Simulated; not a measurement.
ZrNH5SOCl2: several calculations on one system

**1. Relaxation**

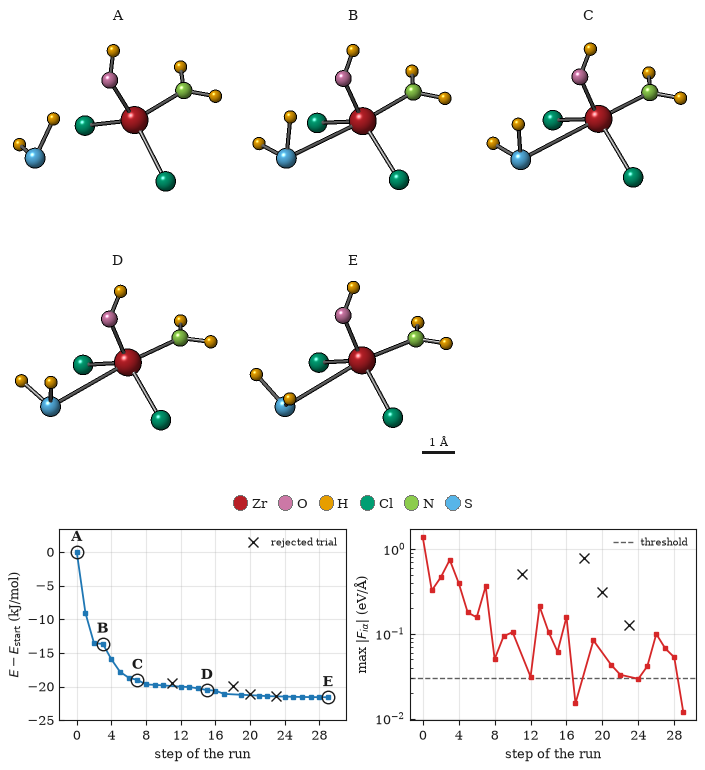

Frames of a relaxation of ZrNH₅SOCl₂, marked on the history of the run. A ball-and-stick model, seen at a tilt.

The run was meant to prepare an end point of a later path (reaction) calculation, from a guessed geometry; whether the relaxed structure still is that end point isn't judged here.

Level of theory: RKS PBE-D4/def2-SVP.

The input:
```yaml
crystal:
  periodic: [false, false, false]
  atoms:
    - { symbol: Zr, position_ang: [0.036366, 0.120045, -0.077672] }
    - { symbol: O, position_ang: [-0.123065, -0.035655, 1.935479] }
    - { symbol: H, position_ang: [-0.667237, 0.370222, 2.630452] }
    - { symbol: Cl, position_ang: [2.219555, 0.685904, -0.793125] }
    - { symbol: "N", position_ang: [-1.072123, 1.690785, -0.674874] }
    - { symbol: H, position_ang: [-2.09493, 1.675971, -0.737742] }
    - { symbol: H, position_ang: [-0.739172, 2.61146, -0.976895] }
    - { symbol: Cl, position_ang: [-1.126339, -1.716217, -1.044535] }
    - { symbol: S, position_ang: [1.680358, -2.885055, 1.433505] }
    - { symbol: H, position_ang: [0.544698, -3.441976, 0.931122] }
    - { symbol: H, position_ang: [0.945688, -1.956683, 2.154385] }
basis:
  gaussian: { orbitals: def2-SVP }
hamiltonian:
  xc: pbe
  dispersion: d4
relax:
  f_tol: 0.03
  max_steps: 50
```

Run as
```bash
dft run input.yaml --threads 4 --pin off --max-ram 5120MiB --backend cpu --events-out ev --progress --plain --runs-dir out
```

> What happens along the run?

The energy falls by 21.6 kJ/mol in 25 accepted moves (29 points after the start). The largest force component goes from 1.4 to 0.012 eV/Å. The line search rejected the trial steps at points 11, 18, 20, 23 of the run, counted from 0. The forces were under the threshold at step 17 (counted from 0), but the run went on from there. The largest move after the best rigid fit is that of H11, 1.18 Å. Largest moves by element: H 1.18 Å, S 0.83 Å, Cl 0.48 Å, O 0.36 Å, Zr 0.28 Å, N 0.14 Å. Near-neighbour distances that change, for instance: Zr1–S9 3.744 → 2.992 Å, Zr1–H11 3.181 → 3.457 Å, Zr1–O2 2.025 → 1.945 Å, Zr1–Cl4 2.366 → 2.401 Å. New bonds form, among them: Zr1–S9 (3.74 → 2.99 Å). Among the angles between lasting bonds that change: Cl4–Zr1–Cl8 120.8° → 129.5°, Cl4–Zr1–N5 103.4° → 97.7°, N5–Zr1–Cl8 102.3° → 97.6°. From step 0 to 3: S9 moves most (0.58 Å), energy −13.6 kJ/mol. From step 3 to 7: H11 moves most (0.39 Å), energy −5.38 kJ/mol. From step 7 to 15: H11 moves most (0.45 Å), energy −1.50 kJ/mol. From step 15 to 29: H11 moves most (0.51 Å), energy −1.07 kJ/mol.

Limits of the set-up: the start holds two separate molecules, 2.2 Å apart at their closest, whose relative position is a soft coordinate.

**2. Relaxation**

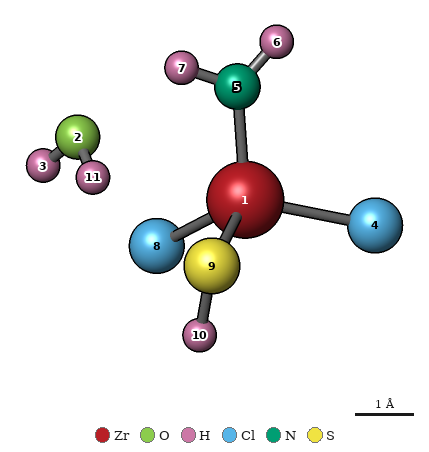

Starting structure of ZrNH$_{5}$SOCl$_{2}$. The picture is a ball-and-stick view, seen at a tilt.

The run was meant to prepare an end point of a later path (reaction) calculation, from a guessed geometry; whether the relaxed structure still is that end point isn't judged here.

Computed with RKS PBE-D4/def2-SVP.

The input:
```yaml
crystal:
  periodic: [false, false, false]
  atoms:
    - { symbol: Zr, position_ang: [0.217802, -0.493165, -0.670537] }
    - { symbol: O, position_ang: [-1.006617, -0.014192, 2.312401] }
    - { symbol: H, position_ang: [-1.659599, -0.74554, 2.346589] }
    - { symbol: Cl, position_ang: [1.236533, -0.444527, -2.78884] }
    - { symbol: "N", position_ang: [-0.189315, 1.389418, -0.174425] }
    - { symbol: H, position_ang: [-0.011819, 2.300533, -0.615869] }
    - { symbol: H, position_ang: [-0.692161, 1.488292, 0.726785] }
    - { symbol: Cl, position_ang: [-1.662274, -1.948695, -0.598561] }
    - { symbol: S, position_ang: [1.877612, -1.311252, 1.058852] }
    - { symbol: H, position_ang: [1.636408, -2.619905, 0.715309] }
    - { symbol: H, position_ang: [-0.14277, -0.482166, 2.468396] }
basis:
  gaussian: { orbitals: def2-SVP }
hamiltonian:
  xc: pbe
  dispersion: d4
relax:
  f_tol: 0.03
  max_steps: 50
```

Command:
```bash
dft run input.yaml --threads 4 --pin off --max-ram 5120MiB --backend cpu --events-out ev --progress --plain --runs-dir out
```

### What does the optimiser find from here?

The largest move after the best rigid fit is that of H7, 0.50 Å. By element the largest moves are H 0.50 Å, O 0.47 Å, Cl 0.46 Å, Zr 0.42 Å, N 0.17 Å, S 0.16 Å. Among the contacts that change: Zr1–O2 3.260 → 2.425 Å, Zr1–H3 3.562 → 2.808 Å, Zr1–H11 3.160 → 2.742 Å, Zr1–Cl8 2.379 → 2.422 Å. New bonds form, among them: Zr1–O2 (3.26 → 2.42 Å). Among the angles between lasting bonds that change: Zr1–N5–H7 114.0° → 124.2°, Cl4–Zr1–Cl8 112.5° → 102.7°, Cl8–Zr1–S9 107.4° → 116.2°. After 11 geometry steps the energy has fallen by 8.36 kcal/mol. Largest force component: 0.62 eV/Å at the start, 0.011 eV/Å at the end. Cost: 29 s on 4 threads of Arm Neoverse V2, with other jobs on the host, peak memory 0.22 GiB.

The structure at the end:

```xyz
11

Zr    0.0628   -0.4611   -0.2808
O    -0.9121   -0.2817    1.9320
H    -1.6307   -0.9505    1.9045
Cl    0.9343   -0.5797   -2.4742
N    -0.1368    1.5293   -0.0866
H     0.1752    2.2293   -0.7703
H    -0.6558    1.9865    0.6720
Cl   -1.8531   -1.9391   -0.3876
S     1.9605   -1.2155    1.1563
H     1.8425   -2.4898    0.6759
H    -0.1829   -0.7088    2.4390
```

After the run, drawn alike:

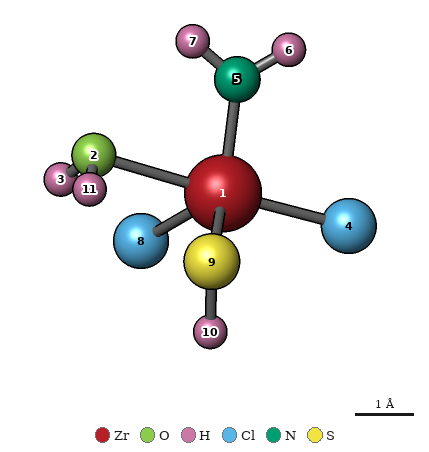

Limits of the set-up: the start holds two separate molecules, 2.2 Å apart at their closest, whose relative position is a soft coordinate.

**3. Path**

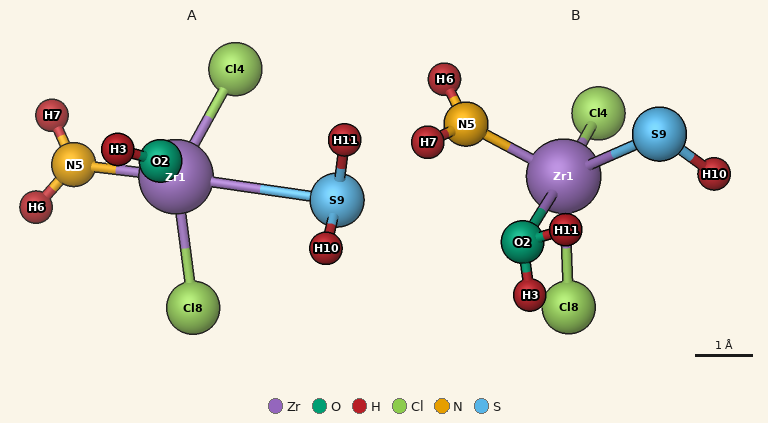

The two relaxed end points of a path for ZrNH$_{5}$SOCl$_{2}$. The picture is a ball-and-stick view, seen from a free direction.

Computed with an electronic-structure code, RKS PBE-D4/def2-SVP.

Run with 7 movable images; climbing image; force threshold 0.05 eV/Å; iteration limit 60.

Start:
```xyz
11

Zr   -0.0887   -0.0608    0.0912
O    -0.5002   -0.0358    1.9923
H    -0.9949    0.5504    2.5870
Cl    2.1918    0.5854   -0.2897
N    -0.9720    1.5863   -0.6889
H    -1.9168    1.6256   -1.0901
H    -0.5334    2.5092   -0.7936
Cl   -1.4191   -1.7041   -1.0463
S     1.3821   -2.5892    0.7225
H     0.4126   -3.1952    1.4638
H     2.0424   -2.1530    1.8318
```

End:
```xyz
11

Zr    0.0107   -0.5069   -0.2719
O    -0.8194   -0.1546    1.9789
H    -1.5654   -0.7909    2.0343
Cl    0.7414   -0.7928   -2.5010
N    -0.0941    1.4984   -0.1884
H     0.2044    2.1424   -0.9306
H    -0.5466    2.0222    0.5698
Cl   -1.9677   -1.9009   -0.1762
S     1.9595   -1.2604    1.0957
H     1.7598   -2.5541    0.7017
H    -0.0790   -0.5837    2.4677
```

**Predict the minimum-energy path and its barrier.**

The highest point, image 4, lies 11.0 kcal/mol above the start and 12.4 kcal/mol above the end; the end is at −1.4 kcal/mol relative to the start. A hydrogen atom shifts from one atom to another. Breaking: S9–H11 (1.36 → 1.72 at the top → 2.55 Å). Forming: O2–H11 (3.31 → 1.17 at the top → 0.99 Å). The band is converged. At the top, the vibrational analysis gives one imaginary mode (528i cm⁻¹), as a transition state must have.

Energies of the converged images:

```
image  path (Å)  E (kcal/mol)
    0      0.00           0.0
    1      0.71           0.2
    2      1.42           0.7
    3      2.13           3.4
    4      2.84          11.0
    5      4.59           6.9
    6      6.32           6.1
    7      8.05           2.5
    8      9.78          -1.4
```

The geometry at the top of the path:

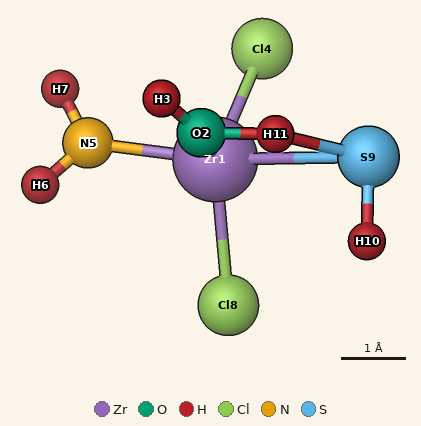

The run took 7.4 min on 4 threads of Arm Neoverse V2, with other jobs on the host, peak memory 0.22 GiB.
